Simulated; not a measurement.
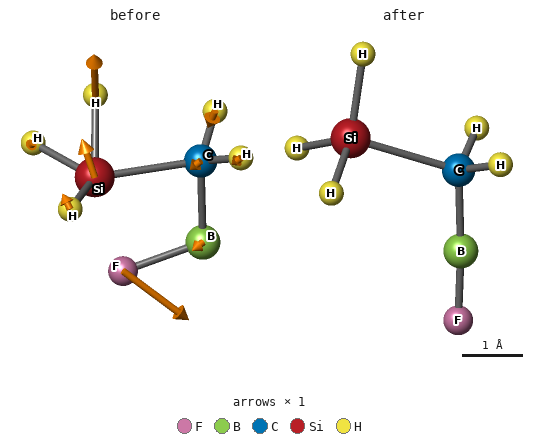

The structure of CH₅BFSi (charge +1) before (left) and after (right) a relaxation, at one scale. The orange arrows give the displacements, at their true length.

A ball-and-stick model, seen at a tilt.



These are results of RKS PBE-D4/def2-SVP, not measurements. Set-up: force threshold 0.03 eV/Å; at most 250 steps.

### Summarise the run.

After 12 geometry steps the energy has fallen by 125.1 kcal/mol. Largest force component: 2.6 eV/Å at the start, 0.021 eV/Å at the end. The atom that moves furthest after the best rigid fit is the F atom (1.47 Å). Largest moves by element: F 1.47 Å, H 1.12 Å, Si 0.71 Å, C 0.27 Å, B 0.25 Å. Near-neighbour distances that change, for instance: F–Si 1.909 → 3.905 Å, B–Si 2.393 → 2.899 Å, B–F 1.439 → 1.249 Å, C–Si 1.846 → 2.001 Å. Bond angles that change, for instance: F–B–C 103.4° → 176.4°, H–Si–H 59.5° → 114.1°, C–Si–H 78.6° → 102.5°. Cost: 24 s on 2 threads of Intel Xeon Platinum 8175M @ 2.50GHz (shared host).
